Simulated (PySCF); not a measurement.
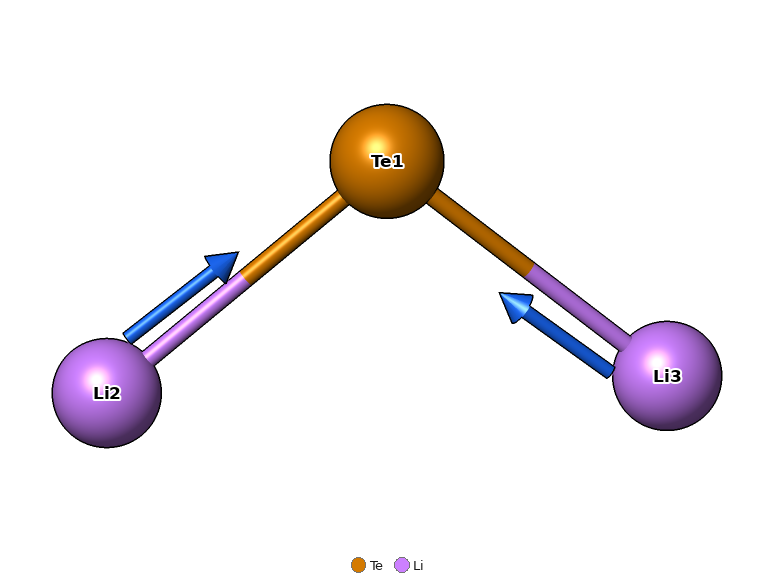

The arrows show one normal mode. Harmonic vibrations computed with RKS-based PBE0, Te def2-TZVP with ECP28, Li def2-TZVP; scalar-relativistic core potentials; density fitting (PySCF 2.14.0) at a stationary point of the same level.

What kind of motion is it?

Mostly in-phase stretching of 2 Li–Te bonds.

At what wavenumber does it lie?

478 cm⁻¹, symmetry a1 in C2v, infrared intensity 29 km/mol; it is mode 2 of 3 counted from the lowest.

The PySCF run behind this (3 atoms in its input) took 9.4 s of wall time on 4 threads (processor not recorded).
